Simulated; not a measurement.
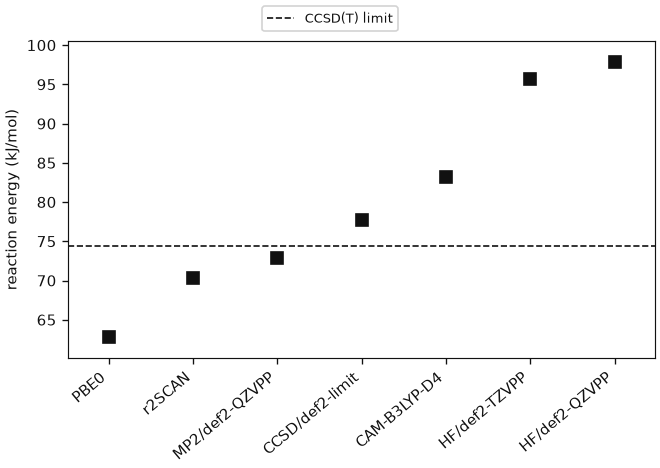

Electronic reaction energy of GeSiH₅O₂F (O[SiH](F)[O][GeH3]) + H₂Se ([SeH2]) → SiH₃SeOF (O[SiH](F)[SeH]) + GeH₄O ([OH][GeH3]) (SMILES in brackets) at several levels (functionals in def2-TZVPP unless a basis is named), isolated molecules at PBE0-D4 triple-zeta geometries, minima by their frequencies, no zero-point or thermal terms. The line is frozen-core CCSD(T) at the basis limit (MP2 extrapolated from triple and quadruple zeta, plus CCSD(T) less MP2 in a smaller set). No dispersion term is added to PBE0 and r2SCAN. The distance of MP2/def2-QZVPP to the limit includes basis error. The limit lies 5.3 kJ/mol from CCSD(T)/def2-TZVPP, so the line itself is uncertain by a part of that.

### Which level comes closest to the line (CCSD(T) limit), and which misses most?

Closest MP2/def2-QZVPP (72.8 kJ/mol), against 74.4 kJ/mol; farthest HF/def2-QZVPP (97.8 kJ/mol).

### What range do the values span, the line included?

From 62.9 kJ/mol (PBE0) to 97.8 kJ/mol (HF/def2-QZVPP).

Caveats: no scalar relativity up to krypton; outer-core shells are correlated without core-valence functions, which makes the correlated values less sure; one conformer of each flexible molecule.
